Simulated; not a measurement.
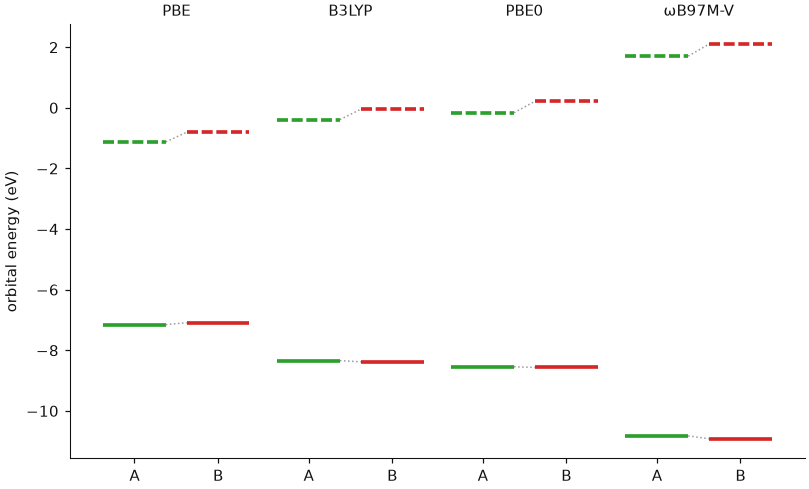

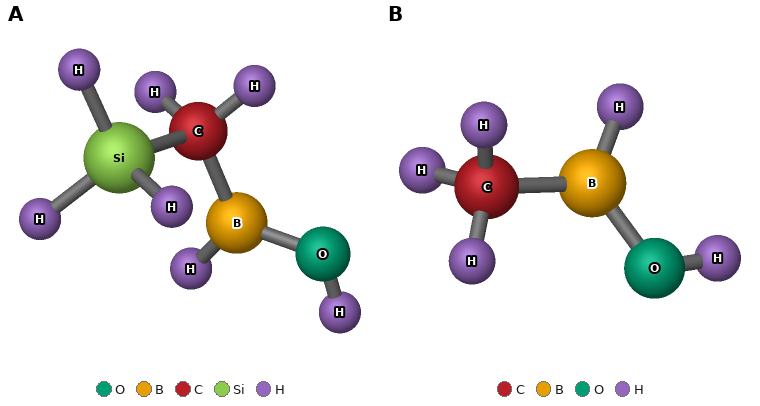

One change: A, CH₇BOSi (SMILES OBC[SiH3]), becomes B, CH₅BO (SMILES CBO). SiH₃ on C is replaced by H. HOMO (solid) and LUMO (dashed) computed in def2-TZVPP at PBE0-D4/def2-TZVP geometries, both minima by their frequencies, gas phase. Empty levels above zero depend strongly on the basis.

What does the change do to HOMO and LUMO?

PBE: the HOMO rises by 0.06 eV, the LUMO rises by 0.32 eV, and the separation goes from 6.03 to 6.29 eV. B3LYP: the HOMO falls by 0.04 eV, the LUMO rises by 0.34 eV, and the separation goes from 7.95 to 8.33 eV. PBE0: the HOMO falls by 0.02 eV, the LUMO rises by 0.38 eV, and the separation goes from 8.38 to 8.78 eV. ωB97M-V: the HOMO falls by 0.09 eV, the LUMO rises by 0.40 eV, and the separation goes from 12.53 to 13.02 eV.

Do the functionals agree on the effect?

They agree on the larger shifts, and differ in sign only where the shift is under 0.1 eV; the HOMO shift lies between −0.09 and 0.06 eV and the LUMO shift between 0.32 and 0.40 eV, while the separations themselves differ by up to 6.7 eV between functionals.

Known limits of this run: one conformer of each flexible molecule.
